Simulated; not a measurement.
**ErAl: density, localisation and related maps**

The calculation's input:

```
crystal:
  lattice:
    - [0.0, 3.3620668598, 3.3620668598]
    - [3.3620668598, 0.0, 3.3620668598]
    - [3.3620668598, 3.3620668598, 0.0]
  atoms:
    - { symbol: Er, position: [0.25, 0.25, 0.25] }
    - { symbol: Al, position: [0.0, 0.0, 0.0] }
basis:
  ecutwfc: 770
kpoints:
  mp_grid: { grid: [14, 14, 14] }
hamiltonian:
  xc: pbe
  pseudopotentials:
    kind: paw
    paw: { Er: "pseudopotentials/pbe/nc/lanthanide_3plus/Er.nc.paw" }
scf:
  occupations: { method: gaussian, width: 0.1 }
  n_extra_bands: 6
output:
  forces: true
  stress: true
  eigenvalues: true
  populations: true
  dos: { projected: true, de: 0.02, nscf_kmesh: { grid: [17, 17, 17] } }
  bader: false
  write_density: true
  write_potential: true
  elf: true
  volumetric_format: npy
```

Command:

```sh
dft run input.yaml --threads 1 --pin off --max-ram 2560MiB --backend cpu --events-out ev --progress --plain --runs-dir out
```

Below, planes, directions and counts refer to the conventional cell (a = 6.72 Å, b = 6.72 Å, c = 6.72 Å, α = 90.00°, β = 90.00°, γ = 90.00°).

Space group F-43m; a structure generated by program, which may or may not match a known phase; computed without spin polarisation; no Hubbard U on the f states and no spin–orbit coupling.

These are results of DFT PBE, scalar-relativistic, plane waves, PAW; 4f electrons in the core of a trivalent norm-conserving potential, not measurements.

Core electrons are replaced by pseudopotentials, and the valence fields are smoothed inside the atomic spheres.

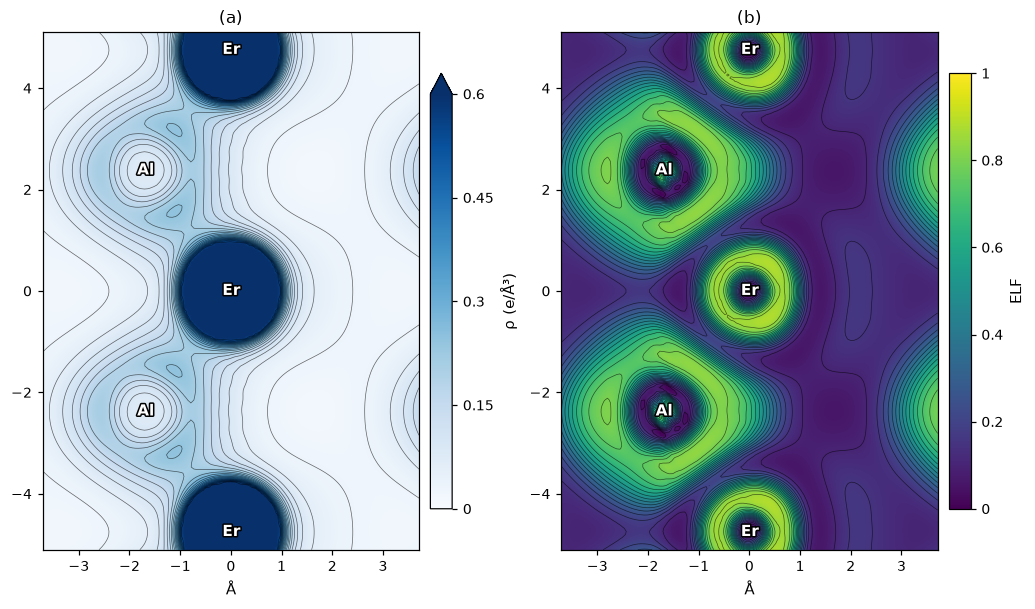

Figure 1. (a) valence pseudo-density; (b) ELF on the (011) plane of the conventional cell.

### Describe what can be read from this map.

The section cuts through Er and Al sites. Er–Al (2.91 Å): ρ at the midpoint is about 0.21 e/Å³; the ELF peaks at about 0.85 in the valence shell of Al, 1.0 Å from its nucleus, and is about 0.45 at the midpoint. Between the atoms the lowest density in this plane is 0.02 e/Å³. The features right at Er lie inside the core regions, where the map follows smoothed inner orbitals and isn't to be read closely.

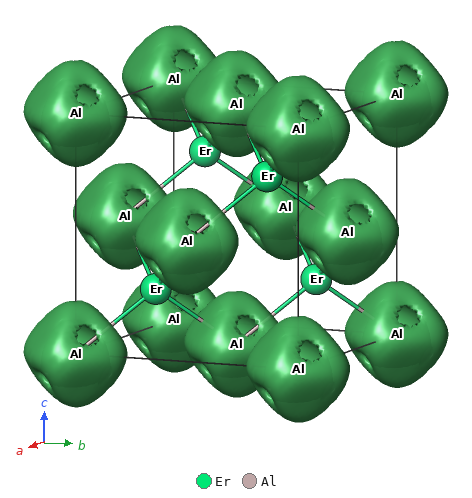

Figure 2. Isosurface of the electron localisation function at 0.75 (green), seen slightly off an axis. Core shells and regions of very low density are left out. Sticks mark near contacts.

### Identify the bonds, lone pairs and shells in this picture.

The surface consists of four regions wrapped around Al (the valence shell of each), counted in one cell of 8 atoms. Regions shared between cells count once.

### Does the calculation give a band gap?

It is gapless in this calculation (a metal or semimetal).

The PBE single point behind this (2 atoms in its input) took 94 s of wall time on one thread of Intel Xeon at 2.5 GHz (Skylake/Cascade Lake), with a peak memory of 0.59 GiB. The host was shared, and the program was a development build.
